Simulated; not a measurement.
C2H6N2: several calculations on one system

**1. Relaxation**

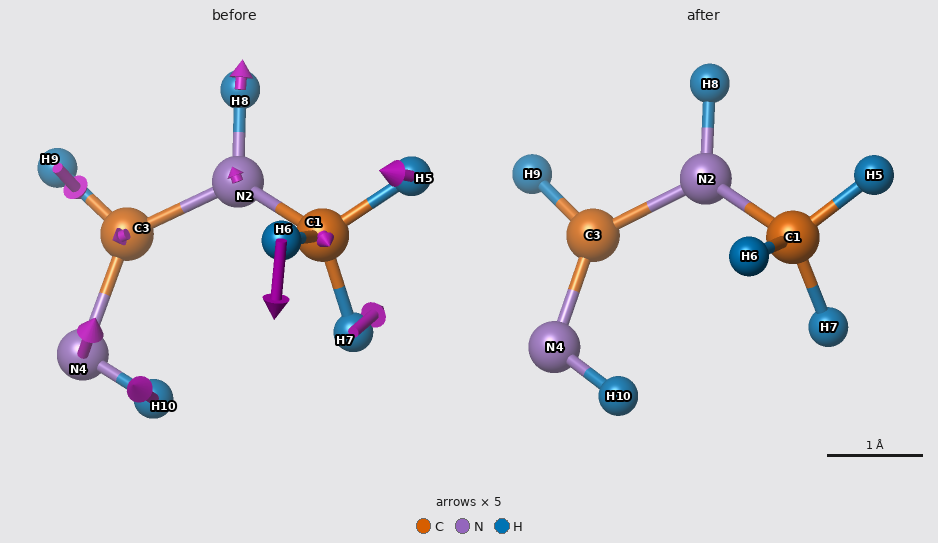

The structure of C$_{2}$H$_{6}$N$_{2}$ before (left) and after (right) a relaxation, at one scale. The purple arrows give the displacements, magnified 5 times.

A ball-and-stick model, seen at a tilt.

The run was meant to prepare an end point of a later path (torsion) calculation, from a guessed geometry; whether the relaxed structure still is that end point isn't judged here.

These are results of an electronic-structure code, RKS r2SCANh-D4/def2-mTZVP, not measurements.

The input:
```yaml
crystal:
  periodic: [false, false, false]
  atoms:
    - { symbol: C, position_ang: [-0.8461, 0.2573, -0.7225] }
    - { symbol: "N", position_ang: [-0.2511, -0.6731, 0.1115] }
    - { symbol: C, position_ang: [0.8624, -0.4347, 0.7987] }
    - { symbol: "N", position_ang: [1.8159, 0.5248, 0.6541] }
    - { symbol: H, position_ang: [-1.7725, -0.1522, -1.2241] }
    - { symbol: H, position_ang: [-1.2213, 1.1831, -0.1507] }
    - { symbol: H, position_ang: [-0.1963, 0.6418, -1.5258] }
    - { symbol: H, position_ang: [-0.8382, -1.3372, 0.5151] }
    - { symbol: H, position_ang: [1.0762, -1.1762, 1.6383] }
    - { symbol: H, position_ang: [1.4541, 1.1152, -0.0918] }
basis:
  gaussian: { orbitals: def2-mTZVP }
hamiltonian:
  xc: r2scanh
  dispersion: d4
relax:
  f_tol: 0.015
  max_steps: 40
output:
  orbitals: {}
```

Command:
```bash
dft run input.yaml --threads 2 --pin off --max-ram 3072MiB --backend cpu --events-out ev --progress --plain --runs-dir out
```

**What changed between the two?**

The atom that moves furthest after the best rigid fit is H6 (0.18 Å). By element the largest moves are H 0.18 Å, N 0.12 Å, C 0.04 Å. Some distances before and after: C3–N4 1.360 → 1.274 Å, C1–N2 1.384 → 1.444 Å, C1–H6 1.151 → 1.096 Å, C3–H9 1.140 → 1.091 Å. Among the angles between lasting bonds that change: C3–N4–H10 103.8° → 111.8°, H5–C1–H6 104.2° → 108.7°, N4–C3–H9 113.9° → 118.3°. After 9 accepted moves (10 points after the start) the energy has fallen by 48.2 kJ/mol. Largest force component: 4.8 eV/Å at the start, 0.01 eV/Å at the end. The line search rejected the trial step at point 3 of the run, counted from 0.

**2. Relaxation**

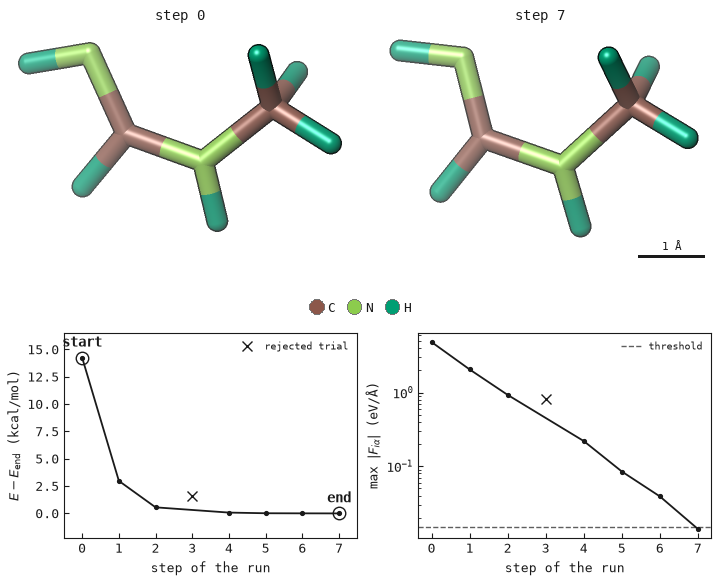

First and last geometry of a relaxation of C2H6N2, with the history of the run. The picture is a stick view, seen from a free direction.

The run was meant to prepare an end point of a later path (torsion) calculation, from a guessed geometry; whether the relaxed structure still is that end point isn't judged here.

Level of theory: RKS r2SCANh-D4/def2-mTZVP.

Input
```yaml
crystal:
  periodic: [false, false, false]
  atoms:
    - { symbol: C, position_ang: [-0.8461, 0.2573, -0.7225] }
    - { symbol: "N", position_ang: [-0.2511, -0.6731, 0.1115] }
    - { symbol: C, position_ang: [0.8624, -0.4347, 0.7987] }
    - { symbol: "N", position_ang: [1.8159, 0.5248, 0.6541] }
    - { symbol: H, position_ang: [-1.7725, -0.1522, -1.2241] }
    - { symbol: H, position_ang: [-1.2213, 1.1831, -0.1507] }
    - { symbol: H, position_ang: [-0.1963, 0.6418, -1.5258] }
    - { symbol: H, position_ang: [-0.8382, -1.3372, 0.5151] }
    - { symbol: H, position_ang: [1.0762, -1.1762, 1.6383] }
    - { symbol: H, position_ang: [2.51709, 0.27592, 1.34853] }
basis:
  gaussian: { orbitals: def2-mTZVP }
hamiltonian:
  xc: r2scanh
  dispersion: d4
relax:
  f_tol: 0.015
  max_steps: 40
```

Command:
```bash
dft run input.yaml --threads 2 --pin off --max-ram 3072MiB --backend cpu --events-out ev --progress --plain --runs-dir out
```

Q: Did the run converge, and what did it change?

A: It converged. The energy falls by 14.3 kcal/mol in 6 accepted moves (7 points after the start). Largest force component: 4.8 eV/Å at the start, 0.014 eV/Å at the end. The line search rejected the trial step at point 3 of the run, counted from 0. H10 moves most after the best rigid fit: 0.27 Å. By element the largest moves are H 0.27 Å, N 0.22 Å, C 0.08 Å. Near-neighbour distances that change, for instance: C3–N4 1.360 → 1.277 Å, C1–N2 1.384 → 1.447 Å, C1–H6 1.151 → 1.094 Å, C3–H9 1.140 → 1.097 Å. Among the angles between lasting bonds that change: N4–C3–H9 113.9° → 125.3°, N2–C3–N4 131.2° → 122.0°, C3–N4–H10 103.8° → 109.9°.

```
step  E − E(0), kcal/mol  largest force component, eV/Å      note
   0                0.00                         4.8284          
   1              -11.28                         2.0552          
   2              -13.69                         0.9281          
   3              -12.62                         0.8295  rejected
   4              -14.18                         0.2196          
   5              -14.24                         0.0849          
   6              -14.24                         0.0390          
   7              -14.25                         0.0141
```

**3. Path**

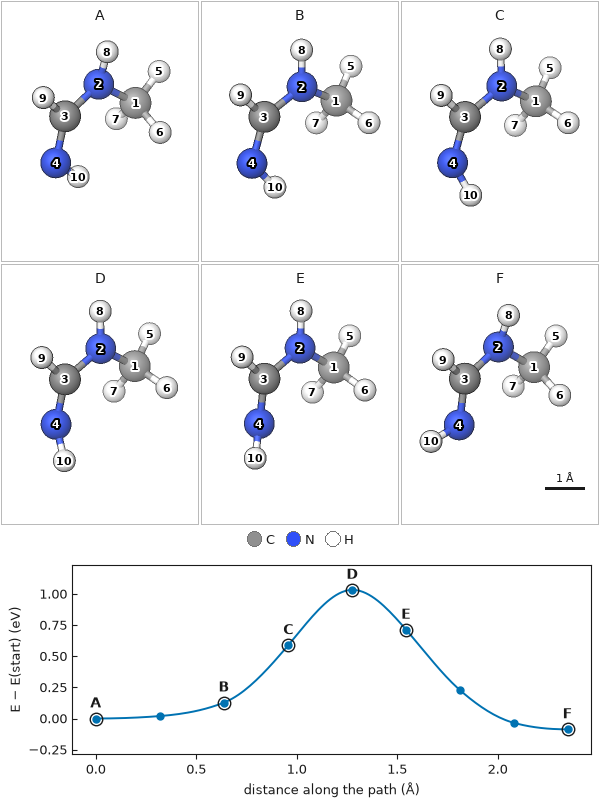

A nudged-elastic-band calculation for C₂H₆N₂. Images are numbered from 0 (start) to 8 (end). Frames A to F are images 0, 2, 3, 4, 5, 8. The picture is a ball-and-stick view, seen from a free direction.

Level of theory: RKS r2SCANh-D4/def2-mTZVP. Run with 7 movable images; climbing image; force threshold 0.05 eV/Å; iteration limit 60; starting path through a guess of the saddle point.

Q: What happens along the path, and what is the barrier?

A: The motion is a rotation about the C3–N4 bond by about 180°. No bond forms or breaks between the ends. Bond angles that change up to the highest image, for instance: C3–N4–H10 111.8° → 145.3°, N4–C3–H9 118.3° → 124.3°. The highest point, image 4, lies 1.03 eV above the start and 1.12 eV above the end; the end is at −0.09 eV relative to the start. The band converged in 9 iterations. The largest component of the band force went from 20 to 0.046 eV/Å. The climbing image converged on the top of the path. Its vibrational analysis gives 2 imaginary modes over 30i cm⁻¹, so it isn't confirmed as a transition state.

The run took 5.1 min on 2 threads of Arm Neoverse N1, with other jobs on the host, peak memory 0.2 GiB.
